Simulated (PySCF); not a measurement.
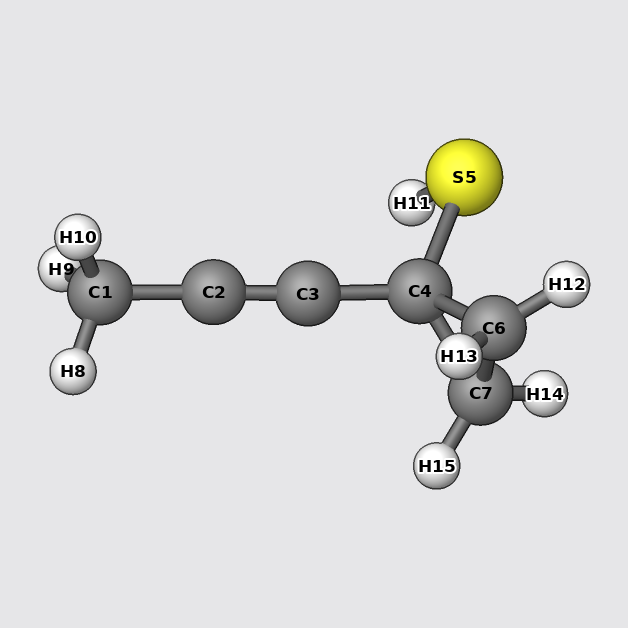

The geometry was computed by an optimisation with GFN2-xTB. No frequency run is at hand to confirm it as a minimum. Method: GIAO PBE0/pcSseg-1 NMR shielding, non-relativistic, gas phase (PySCF 2.14.0). Principal shieldings σ11 ≤ σ22 ≤ σ33, span Ω = σ33 − σ11, skew κ = 3(σiso − σ22)/Ω.

Give the shielding tensors of the S atoms.

```tsv
atom	σ11	σ22	σ33	σiso	Ω	κ
S5	192.6	439.5	767.9	466.7	575.3	0.14
```

Shieldings and span in ppm.

Time and hardware: the PBE0/pcSseg-1 NMR shielding run behind this (15 atoms in its input) took 15 s (wall time) on one thread of Arm Neoverse V2, with a peak memory of 0.74 GiB. The host was shared, so the time is rough.
